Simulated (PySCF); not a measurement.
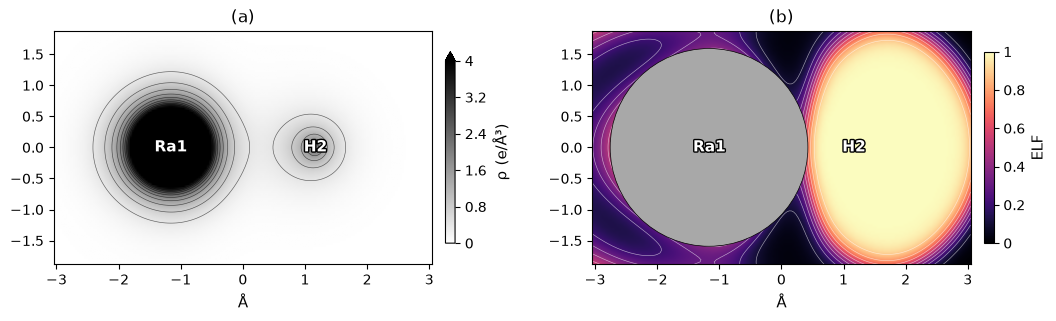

*RaH (doublet). (a) electron density; (b) electron localisation function on a plane that holds the molecular axis. Grey discs cover the atomic cores in the ELF map.*

The calculation used PBE0/cc-pVTZ-DK/X2C, spin-free X2C-1e, Gaussian nucleus, at a bond length of 2.330 Å (PySCF 2.14.0).

> What do the fields say about this system?

The section cuts through Ra and H sites. Ra–H (2.33 Å): ρ is about 0.52 e/Å³ halfway; the ELF climbs to about 1 towards the hydrogen.
